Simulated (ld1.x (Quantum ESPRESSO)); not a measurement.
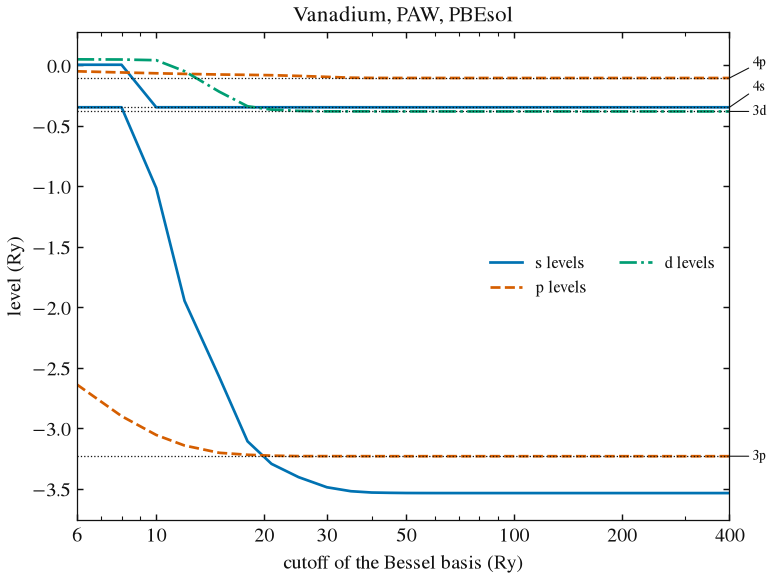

**Figure 1.** The pseudo-atom Hamiltonian at the reference potential is diagonalised in spherical Bessel functions (20 bohr box) up to the cutoff. Curves: the lowest levels of each channel that holds a bound state. Dotted lines: the all-electron valence levels.

- Ghost states: ghost state below the valence levels: s at -48.1 eV. A ghost is a state of the pseudo-atom that lies below a valence level of its channel, or is bound in a channel without one, and matches no all-electron valence level; bound levels above the valence ones can be real empty states. In Ry: s -3.53.
- Onset of the ghost: the lowest s curve lies clearly below the lowest valence level of its channel from about 10 Ry on and ends at -3.53 Ry.
- All-electron valence levels: 4s: -0.35 Ry; 3p: -3.2 Ry; 4p: -0.10 Ry; 3d: -0.38 Ry.

Run report: V, pseudopotential generation (part 1 of 2)

Vanadium (V, Z = 23), core [Ne] 3s2, reference valence 3p6 3d3 4s2 4p0, valence charge 11. Computed at this level: PAW potential, PBEsol, scalar-relativistic, made with ld1.x (Quantum ESPRESSO) 7.5.

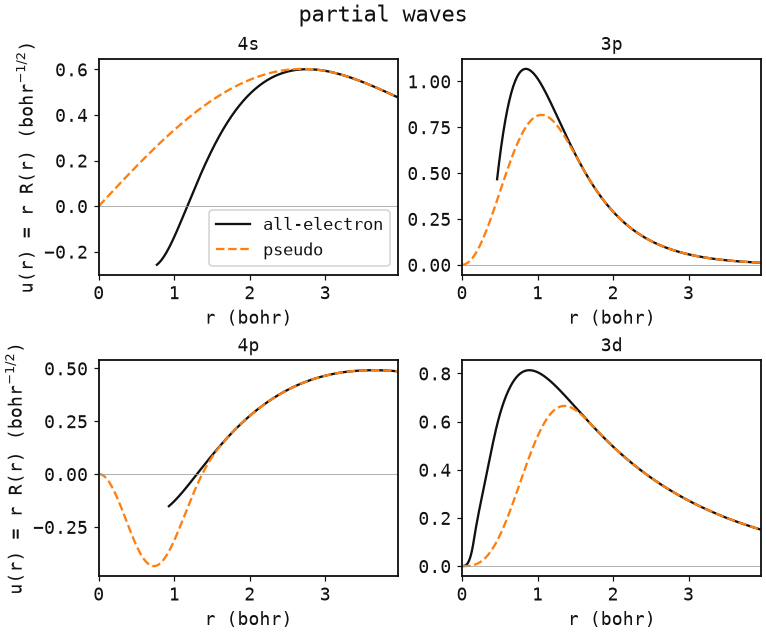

**Figure 2.** All-electron valence functions (solid) with their pseudo partners (dashed). The innermost oscillations of some all-electron curves aren't drawn. Reference configuration 3p6 3d3 4s2 4p0.

- Matching radii: 4s at 3.05 bohr; 3p at 1.80 bohr; 4p at 1.80 bohr; 3d at 1.90 bohr. The curves merge smoothly, so the plot gives these only roughly.
- Nodes of the pseudo-waves: 4s has no node; 3p has no node; 4p has a node at about 1.4 bohr; 3d has no node. A node in 4p is allowed, since a lower shell of the same l is also in the valence.
- Cutoffs needed: 30 Ry (loose) and 45 Ry (tight), as the cutoffs, on a coarse ladder, from which the occupation-weighted sum of valence levels, in a spherical-Bessel basis at the reference potential, stays within 10 and 1 mRy of its value at 400 Ry. The potential isn't sound: its ghost test gives ghost state below the valence levels: s at -48.1 eV.

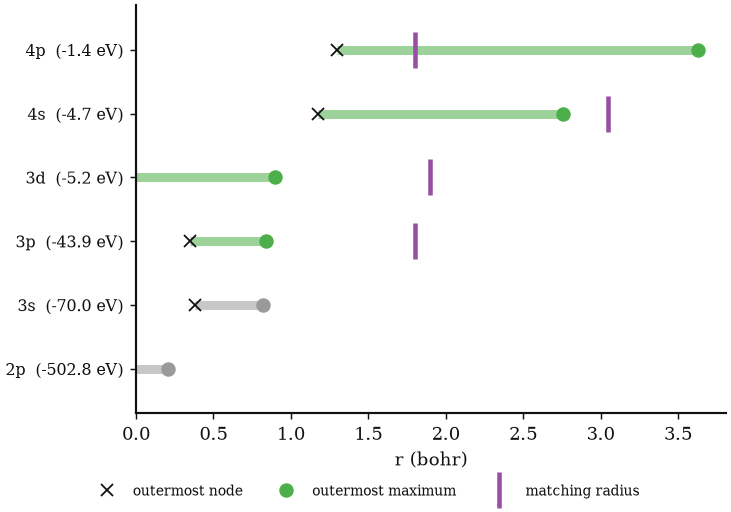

**Figure 3.** Outer shells of the all-electron reference atom: each bar runs from the outermost node (or the nucleus) to the outermost maximum of u(r); the tick is the radius chosen for the pseudo-wave. Shells without a tick have no pseudo-wave of their own. Levels, nodes and maxima are from ld1.x, scalar-relativistic.

- Radii against the shells: 3p: 1.80 bohr, outside the maximum; 3d: 1.90 bohr, outside the maximum; 4s: 3.05 bohr, outside the maximum; 4p: 1.80 bohr, between node and maximum.

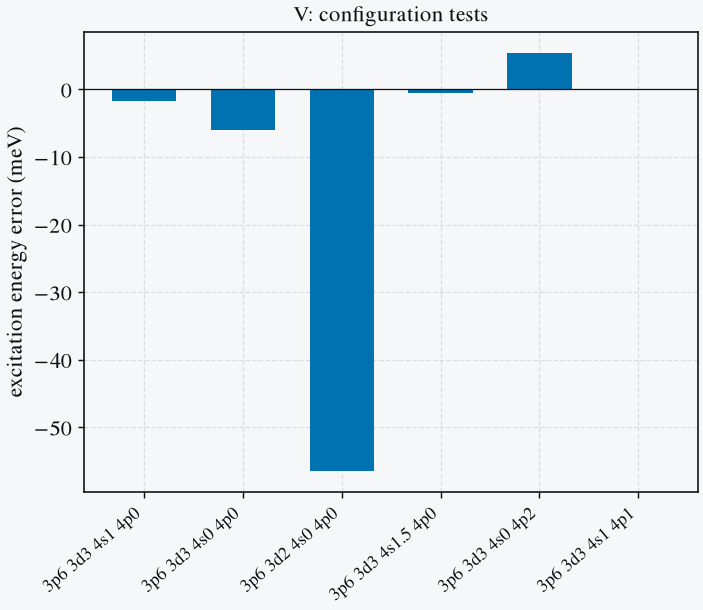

**Figure 4.** Errors, all-electron minus pseudo, of the energies of valence configurations relative to the unpolarised reference 3p6 3d3 4s2 4p0. Not all tests gave a result: 1 of 7 tests not solved.

- Worst configuration: 3p6 3d2 4s0 4p0 (charge +3): the error is -56 meV on an all-electron energy of +50.80 eV relative to the reference, or 0.11 %.
- Errors in meV: 3p6 3d3 4s1 4p0: -1.8; 3p6 3d3 4s0 4p0: -6.1; 3p6 3d2 4s0 4p0: -56; 3p6 3d3 4s1.5 4p0: -0.6; 3p6 3d3 4s0 4p2: +5.4; 3p6 3d3 4s1 4p1: +0.1.
- Configurations within 10 meV and within 50 meV: 5 and 5 of 6.

Input and output of the run follow.

## The input
```
 &input
   title='V', zed=23., rel=1, dft='PBESOL', iswitch=3,
   config='[Ar] 3d3 4s2 4p0',
   nld=3, rlderiv=3.30, eminld=-5.0, emaxld=5.0, deld=0.02
 /
 &inputp
   pseudotype=3, lpaw=.true., tm=.true., lloc=-1, rcloc=1.60,
   nlcc=.true., new_core_ps=.true.,
   which_augfun='PSQ', rmatch_augfun_nc=.true.,
   file_pseudopw='V.UPF', file_wfcaegen='ae.wfc', file_wfcncgen='nc.wfc', file_beta='beta', file_chi='chi', file_wfcusgen='us.wfc'
 /
6
4S  1  0   2.00   0.00  2.50  3.05  0.0
4S  1  0   0.00   0.05  2.50  3.05  0.0
3P  2  1   6.00   0.00  1.40  1.80  0.0
4P  3  1   0.00   0.00  1.40  1.80  0.0
3D  3  2   3.00   0.00  1.35  1.90  0.0
3D  3  2   0.00   2.25  1.35  1.90  0.0
 &test
   configts(1)='3p6 3d3 4s2 4p0'
 /
```

## Input of the test run
```
 &input
   title='V', zed=23., rel=1, dft='PBESOL', iswitch=2,
   config='[Ar] 3d3 4s2 4p0'
 /
 &test
   file_pseudo='V.UPF', nconf=8,
   configts(1)='3p6 3d3 4s2 4p0',
   configts(2)='3p6 3d3 4s1 4p0',
   configts(3)='3p6 3d3 4s0 4p0',
   configts(4)='3p6 3d2 4s0 4p0',
   configts(5)='3p6 3d3 4s1.5 4p0',
   configts(6)='3p6 3d1 4s0 4p0',
   configts(7)='3p6 3d3 4s0 4p2',
   configts(8)='3p6 3d3 4s1 4p1'
 /
```

Launched with:
```bash
ld1.x < V.in > V.out
```

## Log
```
     Program LD1 v.7.5
     --------------------------- All-electron run ----------------------------

     V
     scalar relativistic calculation

     atomic number is 23.00
     dft =PBESOL   lsd =0 sic =0 latt =0  beta=0.20 tr2=1.0E-14
     Exchange-correlation= PBESOL
                           (   1   4  10   8   0   0   0)
     mesh =1181 r(mesh) = 100.93793 a.u. xmin = -7.00 dx = 0.01250
     1 Ry =  13.60569312 eV, c = 137.03599908

     n l     nl                  e(Ry)          e(Ha)          e(eV)
     1 0     1S 1( 2.00)      -393.8337      -196.9169     -5358.3810
     2 0     2S 1( 2.00)       -44.2380       -22.1190      -601.8891
     2 1     2P 1( 6.00)       -36.9544       -18.4772      -502.7899
     3 0     3S 1( 2.00)        -5.1474        -2.5737       -70.0346
     3 1     3P 1( 6.00)        -3.2300        -1.6150       -43.9468
     3 2     3D 1( 3.00)        -0.3810        -0.1905        -5.1837
     4 0     4S 1( 2.00)        -0.3466        -0.1733        -4.7157
     4 1     4P 1( 0.00)        -0.1048        -0.0524        -1.4254

     final scf error:  4.9E-15 reached in  28 iterations

     Etot =   -1895.971570 Ry,    -947.985785 Ha,  -25796.007356 eV

     Ekin =    1913.287696 Ry,     956.643848 Ha,   26031.605244 eV
     Encl =   -4514.877961 Ry,   -2257.438980 Ha,  -61428.044020 eV
     Eh   =     793.754128 Ry,     396.877064 Ha,   10799.575083 eV
     Exc  =     -88.135434 Ry,     -44.067717 Ha,   -1199.143662 eV

     normalization and overlap integrals

     s(1S/1S) =  1.000000  <r> =   0.0665  <r2> =    0.0059  r(max) =   0.0435
     s(2S/2S) =  1.000000  <r> =   0.3085  <r2> =    0.1125  r(max) =   0.2565
     s(2P/2P) =  1.000000  <r> =   0.2743  <r2> =    0.0927  r(max) =   0.2074
     s(3S/3S) =  1.000000  <r> =   0.9493  <r2> =    1.0402  r(max) =   0.8204
     s(3P/3P) =  1.000000  <r> =   1.0173  <r2> =    1.2210  r(max) =   0.8411
     s(3D/3D) =  1.000000  <r> =   1.4493  <r2> =    2.8542  r(max) =   0.8954
     s(4S/4S) =  1.000000  <r> =   3.3373  <r2> =   12.8724  r(max) =   2.7580
     s(4P/4P) =  1.000000  <r> =   4.6680  <r2> =   25.8837  r(max) =   3.6310

     ------------------------ End of All-electron run ------------------------

     --------------------- Generating PAW atomic setup --------------------

      Generating local potential from pseudized AE potential:
      Matching radius rcloc =   1.6000

      Local pseudo, rcloc= 1.591 Estimated cut-off energy=     9.79 Ry

      Computing core charge for nlcc:

       r > 0.50 : true rho core
      Core charge pseudized with two Bessel functions
      Integrated core pseudo-charge :   7.78
      Wfc-us  4S rcutus= 3.048  Estimated cut-off energy=     4.93 Ry
      Wfc-us  4S rcutus= 3.048  Estimated cut-off energy=     5.74 Ry
      Wfc-us  3P rcutus= 1.803  Estimated cut-off energy=    26.21 Ry
      Wfc-us  4P rcutus= 1.803  Estimated cut-off energy=    49.57 Ry
      Wfc-us  3D rcutus= 1.896  Estimated cut-off energy=    32.21 Ry
      Wfc-us  3D rcutus= 1.896  Estimated cut-off energy=    27.43 Ry

     Required augmentation: PSQ   radius:    3.050000

     Q pseudized with Bessel functions
     Expected ecutrho=     252.5514 due to l1=  2   l2=  2

     Estimated PAW energy = -168.042520 Ryd

     The PAW screened D coefficients
     1.01722     0.86565     0.00000     0.00000     0.00000     0.00000
     0.86565     0.73843     0.00000     0.00000     0.00000     0.00000
     0.00000     0.00000    -2.08345     0.04230     0.00000     0.00000
     0.00000     0.00000     0.04230    -0.22540     0.00000     0.00000
     0.00000     0.00000     0.00000     0.00000    -0.85128    -0.10744
     0.00000     0.00000     0.00000     0.00000    -0.10744     0.44310

     The PAW descreened D coefficients (US)
     0.29975     0.21772     0.00000     0.00000     0.00000     0.00000
     0.21772     0.15513     0.00000     0.00000     0.00000     0.00000
     0.00000     0.00000     1.47823    -0.47540     0.00000     0.00000
     0.00000     0.00000    -0.47540    -1.42213     0.00000     0.00000
     0.00000     0.00000     0.00000     0.00000     2.44367     2.51549
     0.00000     0.00000     0.00000     0.00000     2.51549     3.57546

     ------------------- End of pseudopotential generation -------------------

     --------------------------- All-electron run ----------------------------

     V
     scalar relativistic calculation

     atomic number is 23.00
     dft = SLA  PW   PSX  PSC   lsd =0 sic =0 latt =0  beta=0.20 tr2=1.0E-14
     Exchange-correlation=  SLA  PW   PSX  PSC
                           (   1   4  10   8   0   0   0)
     mesh =1181 r(mesh) = 100.93793 a.u. xmin = -7.00 dx = 0.01250
     1 Ry =  13.60569312 eV, c = 137.03599908

     n l     nl                  e(Ry)          e(Ha)          e(eV)
     1 0     1S 1( 2.00)      -393.8337      -196.9169     -5358.3810
     2 0     2S 1( 2.00)       -44.2380       -22.1190      -601.8891
     2 1     2P 1( 6.00)       -36.9544       -18.4772      -502.7899
     3 0     3S 1( 2.00)        -5.1474        -2.5737       -70.0346
     3 1     3P 1( 6.00)        -3.2300        -1.6150       -43.9468
     3 2     3D 1( 3.00)        -0.3810        -0.1905        -5.1837
     4 0     4S 1( 2.00)        -0.3466        -0.1733        -4.7157
     4 1     4P 1( 0.00)        -0.1048        -0.0524        -1.4254

     final scf error:  4.9E-15 reached in  28 iterations

     Etot =   -1895.971570 Ry,    -947.985785 Ha,  -25796.007356 eV

     Ekin =    1913.287696 Ry,     956.643848 Ha,   26031.605244 eV
     Encl =   -4514.877961 Ry,   -2257.438980 Ha,  -61428.044020 eV
     Eh   =     793.754128 Ry,     396.877064 Ha,   10799.575083 eV
     Exc  =     -88.135434 Ry,     -44.067717 Ha,   -1199.143662 eV

     normalization and overlap integrals

     s(1S/1S) =  1.000000  <r> =   0.0665  <r2> =    0.0059  r(max) =   0.0435
     s(2S/2S) =  1.000000  <r> =   0.3085  <r2> =    0.1125  r(max) =   0.2565
     s(2P/2P) =  1.000000  <r> =   0.2743  <r2> =    0.0927  r(max) =   0.2074
     s(3S/3S) =  1.000000  <r> =   0.9493  <r2> =    1.0402  r(max) =   0.8204
     s(3P/3P) =  1.000000  <r> =   1.0173  <r2> =    1.2210  r(max) =   0.8411
     s(3D/3D) =  1.000000  <r> =   1.4493  <r2> =    2.8542  r(max) =   0.8954
     s(4S/4S) =  1.000000  <r> =   3.3373  <r2> =   12.8724  r(max) =   2.7580
     s(4P/4P) =  1.000000  <r> =   4.6680  <r2> =   25.8837  r(max) =   3.6310

     ------------------------ End of All-electron run ------------------------

     Computing logarithmic derivative in   3.30612
     Computing logarithmic derivative in   3.30612
     Computing the partial wave expansion
     R is outside the sphere for l=    0 j= 0.00
     R is outside the sphere for l=    0 j= 0.00
     R is outside the sphere for l=    1 j= 0.00
     R is outside the sphere for l=    1 j= 0.00
     R is outside the sphere for l=    2 j= 0.00
     R is outside the sphere for l=    2 j= 0.00

     ---------------------- Testing the pseudopotential ----------------------

     V
     scalar relativistic calculation

     atomic number is 23.00   valence charge is 11.00
     dft = SLA  PW   PSX  PSC   lsd =0 sic =0 latt =0  beta=0.20 tr2=1.0E-14
     mesh =1181 r(mesh) = 100.93793 xmin = -7.00 dx = 0.01250

     n l     nl             e AE (Ry)        e PS (Ry)    De AE-PS (Ry)
     2 1     3P   1( 6.00)       -3.23003       -3.23003       -0.00000
     3 2     3D   1( 3.00)       -0.38100       -0.38100        0.00000
     1 0     4S   1( 2.00)       -0.34660       -0.34660        0.00000
     3 1     4P   1( 0.00)       -0.10476       -0.10476       -0.00000

     eps = 6.3E-16  iter =  4

     Etot =   -1895.971570 Ry,    -947.985785 Ha,  -25796.007356 eV
     Etotps =  -168.042519 Ry,     -84.021260 Ha,   -2286.334949 eV

     Ekin =     128.437011 Ry,      64.218506 Ha,    1747.474564 eV
     Encl =    -286.870713 Ry,    -143.435356 Ha,   -3903.074885 eV
     Ehrt =      78.526616 Ry,      39.263308 Ha,    1068.409044 eV
     Ecxc =     -88.135434 Ry,     -44.067717 Ha,   -1199.143672 eV
     (Ecc =     -24.638678 Ry,     -12.319339 Ha,    -335.226293 eV)

     ---------------------- End of pseudopotential test ----------------------
```

## Output of the test run (extracts)
```
     ---------------------- Testing the pseudopotential ----------------------

     V
     scalar relativistic calculation

     atomic number is 23.00   valence charge is 11.00
     dft =SLA  PW   PSX  PSC   lsd =0 sic =0 latt =0  beta=0.20 tr2=1.0E-14
     mesh =1181 r(mesh) = 100.93793 xmin = -7.00 dx = 0.01250

     n l     nl             e AE (Ry)        e PS (Ry)    De AE-PS (Ry)
     2 1     3P   1( 6.00)       -3.23003       -3.23003       -0.00000
     3 2     3D   1( 3.00)       -0.38100       -0.38100        0.00000
     1 0     4S   1( 2.00)       -0.34660       -0.34660        0.00000
     3 1     4P   1( 0.00)       -0.10476       -0.10476       -0.00000

     eps = 6.3E-16  iter =  4

     Etot =   -1895.971570 Ry,    -947.985785 Ha,  -25796.007356 eV
     Etotps =  -168.042519 Ry,     -84.021260 Ha,   -2286.334949 eV

     Ekin =     128.437011 Ry,      64.218506 Ha,    1747.474564 eV
     Encl =    -286.870713 Ry,    -143.435356 Ha,   -3903.074885 eV
     Ehrt =      78.526616 Ry,      39.263308 Ha,    1068.409044 eV
     Ecxc =     -88.135434 Ry,     -44.067717 Ha,   -1199.143672 eV
     (Ecc =     -24.638678 Ry,     -12.319339 Ha,    -335.226293 eV)

     ---------------------- End of pseudopotential test ----------------------

     ---------------------- Testing the pseudopotential ----------------------

     V
     scalar relativistic calculation

     atomic number is 23.00   valence charge is 11.00
     dft =SLA  PW   PSX  PSC   lsd =0 sic =0 latt =0  beta=0.20 tr2=1.0E-14
     mesh =1181 r(mesh) = 100.93793 xmin = -7.00 dx = 0.01250

     n l     nl             e AE (Ry)        e PS (Ry)    De AE-PS (Ry)
     2 1     3P   1( 6.00)       -3.78986       -3.78898       -0.00087
     3 2     3D   1( 3.00)       -0.93007       -0.92953       -0.00053
     1 0     4S   1( 1.00)       -0.80127       -0.80143        0.00016
     3 1     4P   1( 0.00)       -0.50029       -0.50049        0.00020

     eps = 4.9E-15  iter =  9

     Etot =   -1895.401986 Ry,    -947.700993 Ha,  -25788.257764 eV
     Etotps =  -167.472806 Ry,     -83.736403 Ha,   -2278.583605 eV
     dEtot_ae =       0.569584 Ry
     dEtot_ps =       0.569713 Ry,   Delta E=      -0.000129 Ry

     Ekin =     127.949312 Ry,      63.974656 Ha,    1740.839077 eV
     Encl =    -280.357209 Ry,    -140.178604 Ha,   -3814.454150 eV
     Ehrt =      72.739987 Ry,      36.369993 Ha,     989.677936 eV
     Ecxc =     -87.804896 Ry,     -43.902448 Ha,   -1194.646467 eV
     (Ecc =     -24.638678 Ry,     -12.319339 Ha,    -335.226293 eV)

     ---------------------- End of pseudopotential test ----------------------

     ---------------------- Testing the pseudopotential ----------------------

     V
     scalar relativistic calculation

     atomic number is 23.00   valence charge is 11.00
     dft =SLA  PW   PSX  PSC   lsd =0 sic =0 latt =0  beta=0.20 tr2=1.0E-14
     mesh =1181 r(mesh) = 100.93793 xmin = -7.00 dx = 0.01250

     n l     nl             e AE (Ry)        e PS (Ry)    De AE-PS (Ry)
     2 1     3P   1( 6.00)       -4.44263       -4.44182       -0.00080
     3 2     3D   1( 3.00)       -1.56314       -1.56260       -0.00054
     1 0     4S   1( 0.00)       -1.29150       -1.29181        0.00031
     3 1     4P   1( 0.00)       -0.93631       -0.93653        0.00022

     eps = 1.2E-16  iter =  9

     Etot =   -1894.358087 Ry,    -947.179044 Ha,  -25774.054802 eV
     Etotps =  -166.428591 Ry,     -83.214295 Ha,   -2264.376332 eV
     dEtot_ae =       1.613483 Ry
     dEtot_ps =       1.613929 Ry,   Delta E=      -0.000446 Ry

     Ekin =     126.929325 Ry,      63.464663 Ha,    1726.961450 eV
     Encl =    -272.464705 Ry,    -136.232352 Ha,   -3707.071162 eV
     Ehrt =      66.574431 Ry,      33.287215 Ha,     905.791272 eV
     Ecxc =     -87.467642 Ry,     -43.733821 Ha,   -1190.057892 eV
     (Ecc =     -24.638678 Ry,     -12.319339 Ha,    -335.226293 eV)

     ---------------------- End of pseudopotential test ----------------------

     ---------------------- Testing the pseudopotential ----------------------

     V
     scalar relativistic calculation

     atomic number is 23.00   valence charge is 11.00
     dft =SLA  PW   PSX  PSC   lsd =0 sic =0 latt =0  beta=0.20 tr2=1.0E-14
     mesh =1181 r(mesh) = 100.93793 xmin = -7.00 dx = 0.01250

     n l     nl             e AE (Ry)        e PS (Ry)    De AE-PS (Ry)
     2 1     3P   1( 6.00)       -5.67140       -5.68398        0.01258  !
     3 2     3D   1( 2.00)       -2.71285       -2.72340        0.01056  !
     1 0     4S   1( 0.00)       -2.01921       -2.02048        0.00127
     3 1     4P   1( 0.00)       -1.58483       -1.59064        0.00581  !

     eps = 5.4E-18  iter =  9

     Etot =   -1892.237664 Ry,    -946.118832 Ha,  -25745.204971 eV
     Etotps =  -164.304463 Ry,     -82.152232 Ha,   -2235.476103 eV
     dEtot_ae =       3.733906 Ry
     dEtot_ps =       3.738056 Ry,   Delta E=      -0.004150 Ry

     Ekin =     124.048896 Ry,      62.024448 Ha,    1687.771205 eV
     Encl =    -257.940312 Ry,    -128.970156 Ha,   -3509.456727 eV
     Ehrt =      55.962250 Ry,      27.981125 Ha,     761.405198 eV
     Ecxc =     -86.375297 Ry,     -43.187648 Ha,   -1175.195780 eV
     (Ecc =     -24.638678 Ry,     -12.319339 Ha,    -335.226293 eV)
```

(Continued in part 2.) Outcome of the run: generated, with a ghost state.

Timing: the run behind this took 1.9 s (wall time) on one thread (processor not recorded).
